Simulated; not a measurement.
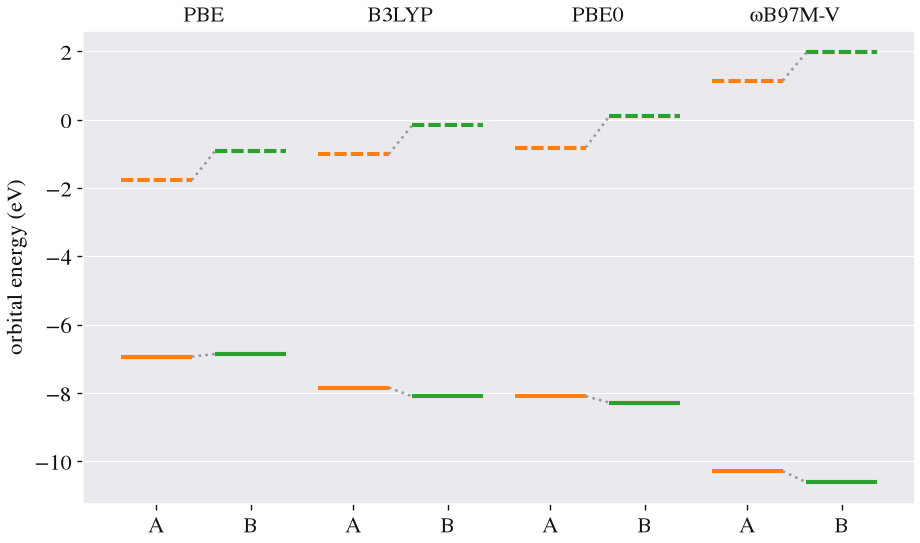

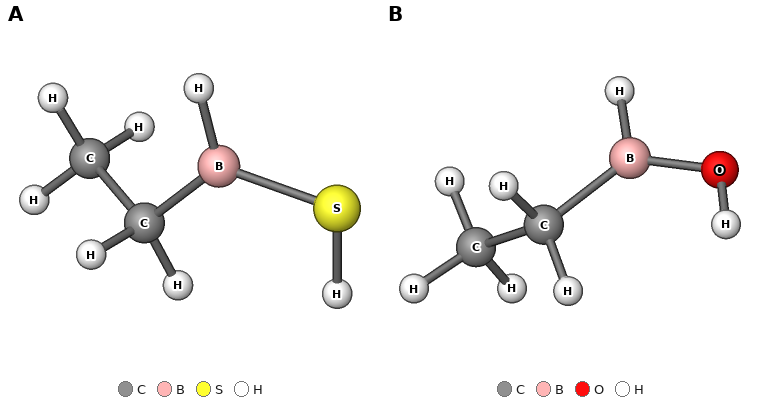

One change: A, C₂H₇BS (SMILES CCBS), becomes B, C₂H₇BO (SMILES CCBO). SH on B is replaced by OH. HOMO (solid) and LUMO (dashed) computed in def2-TZVPP at PBE0-D4/def2-TZVP geometries, both minima by their frequencies, gas phase. Empty levels above zero depend strongly on the basis.

Question: What does the change do to HOMO and LUMO?

Answer: PBE: the HOMO rises by 0.08 eV, the LUMO rises by 0.87 eV, and the separation goes from 5.17 to 5.95 eV. B3LYP: the HOMO falls by 0.26 eV, the LUMO rises by 0.85 eV, and the separation goes from 6.84 to 7.95 eV. PBE0: the HOMO falls by 0.19 eV, the LUMO rises by 0.92 eV, and the separation goes from 7.28 to 8.39 eV. ωB97M-V: the HOMO falls by 0.32 eV, the LUMO rises by 0.82 eV, and the separation goes from 11.44 to 12.58 eV.

Question: Do the functionals agree on the effect?

Answer: Not on every direction; the HOMO shift lies between −0.32 and 0.08 eV and the LUMO shift between 0.82 and 0.92 eV, while the separations themselves differ by up to 6.6 eV between functionals.

Note: one conformer of each flexible molecule.
